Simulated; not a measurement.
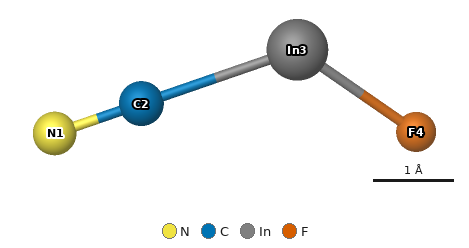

The starting structure (ball-and-stick view, seen at a tilt; atoms are numbered from 1 in the order of the input). Sticks mark near contacts. Bond lengths as drawn: C–In 2.07 Å, C–N 1.15 Å and F–In 1.92 Å.

**CFInN: geometry relaxation**

System: CFInN, multiplicity 2.
Method: wB97X-V/def2-SVP, UKS, core potentials def2-SVP.

Figures and captions count atoms from 1; the log counts them from 0 in places.

### Input file
```yaml
crystal:
  periodic: [false, false, false]
  atoms:
    - {symbol: "N", position_ang: [1.298000, -1.592200, 1.589600]}
    - {symbol: C, position_ang: [0.724900, -0.890300, 0.878600]}
    - {symbol: In, position_ang: [-0.306000, 0.372300, -0.400300]}
    - {symbol: F, position_ang: [-1.872100, -0.154800, -1.375500]}
basis:
  gaussian: {orbitals: def2-SVP}
magnetization: {spin_polarized: true, initial_magnetization: 1}
hamiltonian: {xc: {name: wB97X-V}}
relax: {}
```

Launch command:
```bash
dft run molecule.yaml --threads 1 --pin off --max-ram 3480MiB --events-out events.jsonl --progress --plain --runs-dir runs
```

### Output
```
The last accepted step is kept in runs//last_step.txt (removed where the run ends without a failure and the disk answers)
Functional definition: wB97X-V
  name "wB97X-V"
  parameter omega = 0.3/bohr
  parameter cx = 0.167
  parameter cx1 = 0.603
  parameter cx2 = 1.194
  parameter css0 = 0.556
  parameter css1 = -0.257
  parameter cos0 = 1.219
  parameter cos1 = -1.850
  parameter b = 6.0
  parameter c = 0.01
  exchange = spin_sum(e_x_unif_sr(omega)*poly(b97_u_x, 1 - cx, cx1, cx2)) + cx*exact_x_sr(omega) + exact_x_lr(omega)
  correlation = spin_sum(e_c_pw_same_spin*poly(b97_u_same, css0, css1))
      + integral(e_c_pw_opposite_spin*poly(b97_u_opposite, cos0, cos1)) + vv10(b, c)
833 factors; integrals over basis functions are off by at most 1.3e-4 eV
206 factors; integrals over basis functions are off by at most 1.6e-6 eV
mean field evaluation 1: about -10404.8136 eV, gradient 3.4e1 eV
mean field evaluation 2: about -10401.0499 eV, gradient 5.1e1 eV
mean field evaluation 4: about -10410.0877 eV, gradient 1.3e0 eV
mean field evaluation 8: about -10410.1436 eV, gradient 1.5e-1 eV
mean field evaluation 16: about -10410.1439 eV, gradient 6.0e-4 eV
mean field -10410.14389133 eV, -382.5657317574 hartree, gradient 1.8e-5 eV, S^2 0.753396; 0 other end points of the search recorded, 0 dependent functions left out
the calculation of the forces begins
reference -10410.14389010 eV, -382.5657317121 hartree; 22, 21 occupied and 46, 47 virtual orbitals, 833 factors
relax step   1: F+E_penalty+E_count = -10410.14389133 eV  Δ(F+E_penalty+E_count) = +0.000e0 eV  max|allowed force component| = 1.413e0 eV/Å  Δτ_max = 0.0000 Å  (35 SCF iters, accepted)
these checks for a lower state are left out or cut short: starts, cluster_reference, orbital_swaps, neighbouring_geometries, increment
833 factors; integrals over basis functions are off by at most 1.4e-4 eV
206 factors; integrals over basis functions are off by at most 1.6e-6 eV
mean field -10410.25495599 eV, -382.5698133083 hartree, gradient 2.1e-5 eV, S^2 0.754208; 0 other end points of the search recorded, 0 dependent functions left out
the calculation of the forces begins
reference -10410.25495462 eV, -382.5698132580 hartree; 22, 21 occupied and 46, 47 virtual orbitals, 833 factors
relax step   2: F+E_penalty+E_count = -10410.25495599 eV  Δ(F+E_penalty+E_count) = -1.111e-1 eV  max|allowed force component| = 1.775e-1 eV/Å  Δτ_max = 0.1051 Å  (41 SCF iters, accepted)
these checks for a lower state are left out or cut short: starts, cluster_reference, orbital_swaps, neighbouring_geometries, increment
833 factors; integrals over basis functions are off by at most 1.4e-4 eV
206 factors; integrals over basis functions are off by at most 1.5e-6 eV
mean field evaluation 32: about -10410.2572 eV, gradient 1.2e-1 eV
mean field -10410.25724302 eV, -382.5698973553 hartree, gradient 1.5e-5 eV, S^2 0.754212; 0 other end points of the search recorded, 0 dependent functions left out
the calculation of the forces begins
reference -10410.25724163 eV, -382.5698973041 hartree; 22, 21 occupied and 46, 47 virtual orbitals, 833 factors
relax step   3: F+E_penalty+E_count = -10410.25724302 eV  Δ(F+E_penalty+E_count) = -2.287e-3 eV  max|allowed force component| = 3.285e-2 eV/Å  Δτ_max = 0.0336 Å  (41 SCF iters, accepted)
these checks for a lower state are left out or cut short: starts, cluster_reference, orbital_swaps, neighbouring_geometries, increment
833 factors; integrals over basis functions are off by at most 1.4e-4 eV
206 factors; integrals over basis functions are off by at most 1.5e-6 eV
mean field -10410.25738675 eV, -382.5699026372 hartree, gradient 2.5e-5 eV, S^2 0.754196; 0 other end points of the search recorded, 0 dependent functions left out
the calculation of the forces begins
reference -10410.25738536 eV, -382.5699025862 hartree; 22, 21 occupied and 46, 47 virtual orbitals, 833 factors
relax step   4: F+E_penalty+E_count = -10410.25738675 eV  Δ(F+E_penalty+E_count) = -1.437e-4 eV  max|allowed force component| = 9.866e-3 eV/Å  Δτ_max = 0.0057 Å  (33 SCF iters, accepted)
833 factors; integrals over basis functions are off by at most 1.4e-4 eV
206 factors; integrals over basis functions are off by at most 1.5e-6 eV
mean field evaluation 64: about -10410.2574 eV, gradient 7.1e-5 eV
```

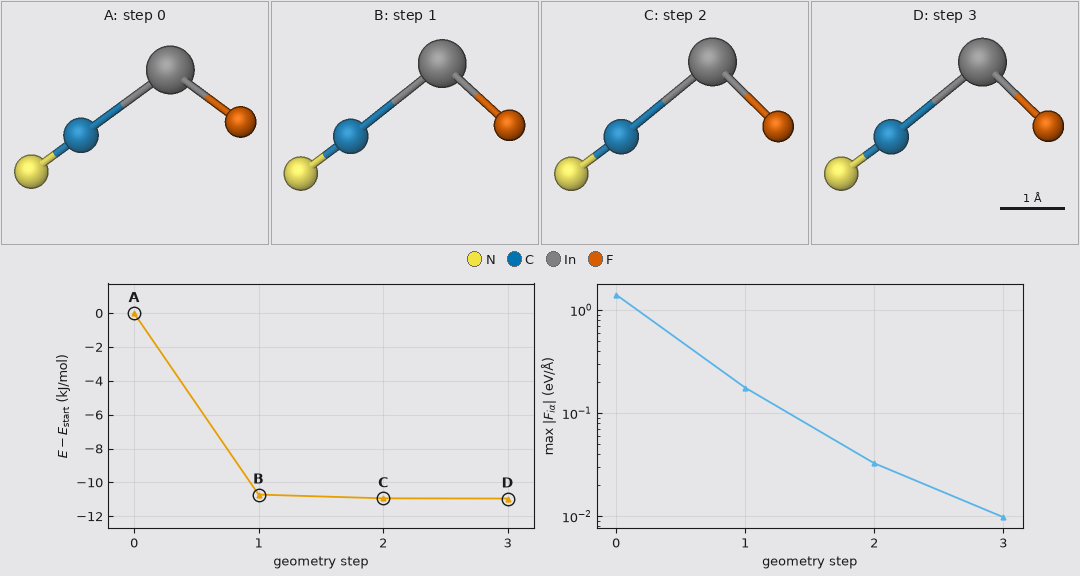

Frames of the relaxation (ball-and-stick view, seen at a tilt) above the curves, on which the letters mark them (the first geometry is step 0 here and step 1 in the log).

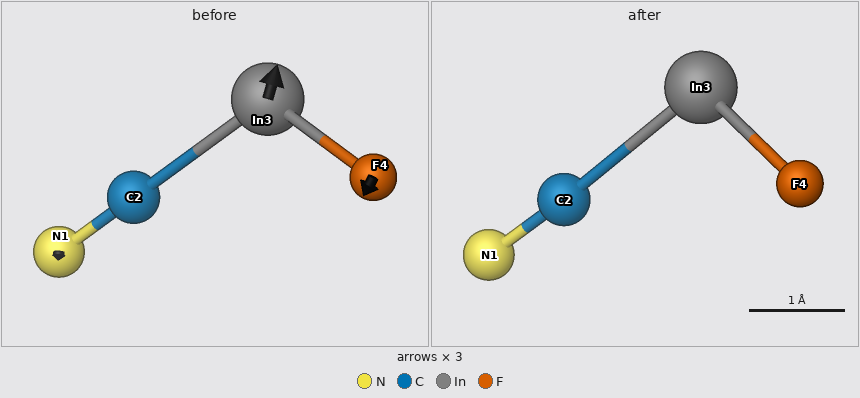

Before (left) and after (right) the relaxation, at one scale (ball-and-stick view, seen at a tilt). The black arrows give the displacements, magnified 3 times. Over 3 geometry steps the energy falls by 11.0 kJ/mol. Largest force component: 1.4 eV/Å at the start, 0.0099 eV/Å at the end. The atom that moves furthest after the best rigid fit is In3 (0.13 Å). By element the largest moves are In 0.13 Å, F 0.08 Å, N 0.03 Å, C 0.03 Å. Among the contacts that change: C2–In3 2.072 → 2.164 Å, In3–F4 1.919 → 1.958 Å, N1–C2 1.152 → 1.161 Å. Among the angles that change: C2–In3–F4 123.5° → 114.4°, N1–C2–In3 180.0° → 176.9°. (Atoms are counted from 1 in the order of the input.)

```
mean field -10410.25738675 eV, -382.5699026372 hartree, gradient 2.5e-5 eV, S^2 0.754196; 1 other end points of the search recorded, 0 dependent functions left out
the calculation of the forces begins
reference -10410.25738536 eV, -382.5699025862 hartree; 22, 21 occupied and 46, 47 virtual orbitals, 833 factors
Total energy: -10410.25738536 eV, -382.5699025862 hartree
Atom 0 at     1.285414    -1.622399     1.592033 Å, force     0.006761     0.006069     0.002700 eV/Å
Atom 1 at     0.709845    -0.912046     0.875833 Å, force    -0.009866    -0.006996    -0.004676 eV/Å
Atom 2 at    -0.285817     0.493934    -0.433182 Å, force     0.001166    -0.001861     0.001614 eV/Å
Atom 3 at    -1.864642    -0.224488    -1.342284 Å, force     0.001939     0.002788     0.000362 eV/Å
Dipole moment:     0.069204     0.798002    -0.263498 e Å
```

### Trajectory as extended XYZ (Å, eV, eV/Å), 4 frames, from step=1 to step=4
```
4
Properties=species:S:1:pos:R:3:forces:R:3 step=1 energy=-10410.14389
N     1.2980   -1.5922    1.5896    0.6631  -0.6716   0.7670
C     0.7249   -0.8903    0.8786   -0.1805  -0.2845  -0.0239
In   -0.3060    0.3723   -0.4003    0.3145   1.4134  -0.3216
F    -1.8721   -0.1548   -1.3755   -0.7970  -0.4572  -0.4215
4
Properties=species:S:1:pos:R:3:forces:R:3 step=2 energy=-10410.25496
N     1.2934   -1.6230    1.5983   -0.0310   0.0866  -0.0577
C     0.7218   -0.9072    0.8830    0.0289  -0.1775   0.0921
In   -0.2920    0.4724   -0.4293   -0.0443   0.1138  -0.0785
F    -1.8784   -0.2071   -1.3596    0.0464  -0.0229   0.0441
4
Properties=species:S:1:pos:R:3:forces:R:3 step=3 energy=-10410.25724
N     1.2820   -1.6245    1.5903    0.0103   0.0030   0.0066
C     0.7100   -0.9101    0.8752   -0.0160   0.0096  -0.0158
In   -0.2843    0.4986   -0.4339   -0.0196  -0.0328  -0.0018
F    -1.8629   -0.2289   -1.3392    0.0253   0.0203   0.0111
4
Properties=species:S:1:pos:R:3:forces:R:3 step=4 energy=-10410.25739
N     1.2854   -1.6224    1.5920    0.0068   0.0061   0.0027
C     0.7098   -0.9120    0.8758   -0.0099  -0.0070  -0.0047
In   -0.2858    0.4939   -0.4332    0.0012  -0.0019   0.0016
F    -1.8646   -0.2245   -1.3423    0.0019   0.0028   0.0004
```

### Key numbers

```json
{"quantity": "outcome", "value": "converged"}
{"quantity": "total energy", "value": "−382.569903 hartree"}
{"quantity": "basis functions", "value": "68"}
{"quantity": "largest force", "value": "0.013 eV/Å"}
{"quantity": "⟨S²⟩", "value": "0.754"}
{"quantity": "SCF solution under orbital rotations", "value": "stable"}
{"quantity": "dipole moment", "value": "4.05 D"}
{"quantity": "hardware", "value": "1 thread of Arm Neoverse V2, 24 GiB of memory available, shared host"}
{"quantity": "wall time", "value": "52 s"}
{"quantity": "peak memory", "value": "0.28 GiB"}
```
